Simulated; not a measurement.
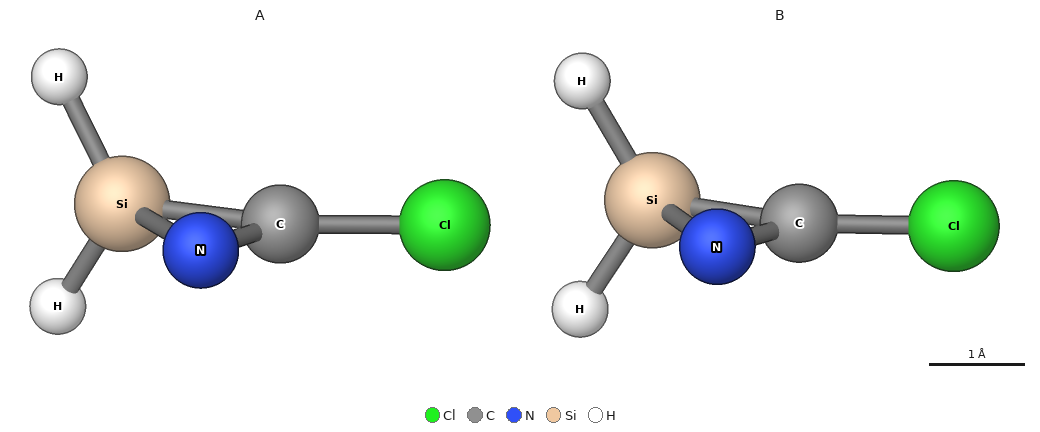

Two geometries of CH2ClNSi (coarse preliminary run), drawn at one scale. One is the start of a relaxation, the other its converged end. A ball-and-stick model, seen at a tilt.

Theory: RKS PBE-D4/def2-SVP. (force threshold 0.03 eV/Å; at most 200 steps)

Which one is relaxed?

Answer. Structure A is the relaxed one. The start comes from a force field. The energy falls by 0.390 eV in 3 accepted moves (5 points after the start). The largest force component goes from 2.8 to 0.019 eV/Å. The line search rejected the trial steps at points 2, 4 of the run, counted from 0. The atom that moves furthest after the best rigid fit is the Si atom (0.17 Å). By element the largest moves are Si 0.17 Å, H 0.13 Å, Cl 0.12 Å, N 0.12 Å, C 0.03 Å. Some distances before and after: C–Cl 1.629 → 1.730 Å, C–Si 1.738 → 1.803 Å, C–N 1.239 → 1.279 Å, N–Si 1.818 → 1.856 Å. Among the angles between lasting bonds that change: N–Si–H 107.4° → 117.3°, N–Si–H 108.1° → 117.3°, Cl–C–Si 155.6° → 157.6°. The run took of the order of 14 core-seconds on a shared host.

Hardware used: 2 threads of Arm Neoverse V2. The machine was shared with other jobs. The program was a development build.
